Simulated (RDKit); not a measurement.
**Single-point calculation, with input and output: C$_{2}$H$_{3}$B**

- system: C$_{2}$H$_{3}$B, SMILES B1C=C1
- method: UFF (RDKit 2026.09.1)

The geometry comes from this level: GFN2-xTB.

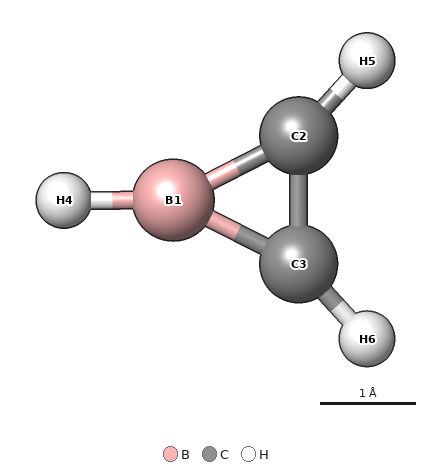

*The input geometry (ball-and-stick view, seen on its broad side; atoms are numbered from 1 in the order of the input).*

Bond lengths as drawn: B–C 1.48 Å, B–H 1.15 Å, C–C 1.35 Å and C–H 1.07 Å.

## Input (ff.py)
```python
# UFF energy with RDKit
import json
import numpy as np
from rdkit import Chem
from rdkit.Chem import AllChem
from rdkit.Chem import rdDetermineBonds

m = Chem.MolFromXYZFile("mol.xyz")
rdDetermineBonds.DetermineBonds(m, charge=0)
print("perceived SMILES:", Chem.MolToSmiles(Chem.RemoveHs(m)))
symbols = [a.GetSymbol() for a in m.GetAtoms()]
start = m.GetConformer().GetPositions().copy()

ff = AllChem.UFFGetMoleculeForceField(m)
e = ff.CalcEnergy()
g = np.array(ff.CalcGrad()).reshape(-1, 3)
print(f"UFF energy {e:.5f} kcal/mol, gradient norm {np.linalg.norm(g):.4f} kcal/mol/angstrom")
json.dump(dict(symbols=symbols, start=start.tolist(), energy=e, gradient=g.tolist()), open("results.json", "w"))
```

## File mol.xyz
```
6

B     -0.897340     0.053910    -0.232670
C      0.544820    -0.084810    -0.554930
C      0.213770     0.039360     0.751280
H     -2.010150     0.120770    -0.520510
H      1.434170    -0.200370    -1.140930
H      0.714730     0.071130     1.697750
```

Launched with:
```bash
python ff.py
```

## What the program printed
```
perceived SMILES: B1C=C1
UFF energy 18.27030 kcal/mol, gradient norm 110.7842 kcal/mol/angstrom
```

## Results in brief

| quantity | value |
| --- | --- |
| outcome | converged |
| total energy | 0.029116 hartree |
| largest force | 2.899 eV/Å |
| hardware | 1 thread of Arm Neoverse V2, 24 GiB of memory available, shared host |
| peak memory | 0.074 GiB |

Run time: the RDKit run behind this (6 atoms in its input) needed 0.14 s on one thread of Arm Neoverse V2. The machine was shared with other jobs, which can slow a run.
